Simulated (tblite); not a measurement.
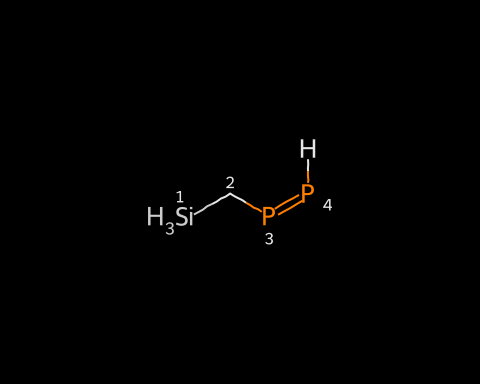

Skeletal drawing with numbered atoms; wedges and dashes mark any stereocentres. The configuration is that of a computed structure (GFN2-xTB).

Q: Give the R/S and E/Z labels.

A: P3=P4: Z.

Q: Write the isomeric SMILES.

A: [H]/P=P\C[SiH3]
